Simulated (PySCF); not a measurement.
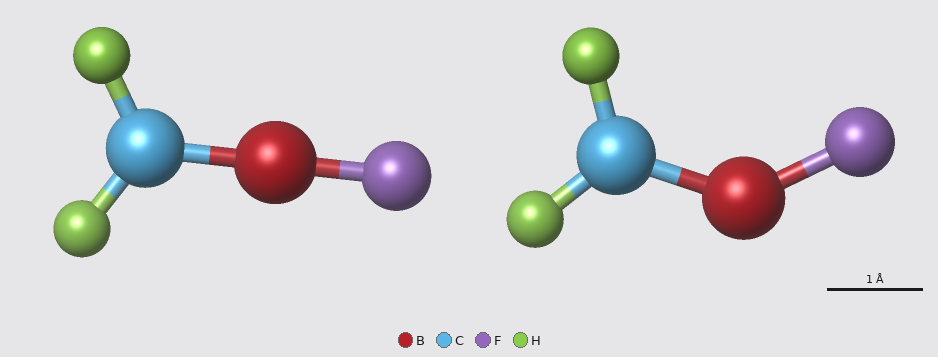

Two geometries of CH2BF, drawn at one scale. One is the start of a relaxation, the other its converged end. The picture is a ball-and-stick view, seen at a tilt.

The calculation used RKS PBE0-D4/def2-TZVP, density fitting in PySCF. 

### Which geometry has the lower energy?

The left one is the relaxed one. It is one of the separated products of a reaction. Over 13 geometry steps the energy falls by 23.6 kcal/mol. The B atom moves most after the best rigid fit: 0.38 Å. By element the largest moves are B 0.38 Å, F 0.36 Å, H 0.21 Å, C 0.08 Å. Some distances before and after: B–F 1.361 → 1.281 Å, B–C 1.417 → 1.378 Å, C–H 1.087 → 1.083 Å. Bond angles that change, for instance: C–B–F 135.5° → 180.0°, H–C–H 114.1° → 116.8°. The run took 45 s on 4 threads of Oxide Virtual Turin-like (shared host).
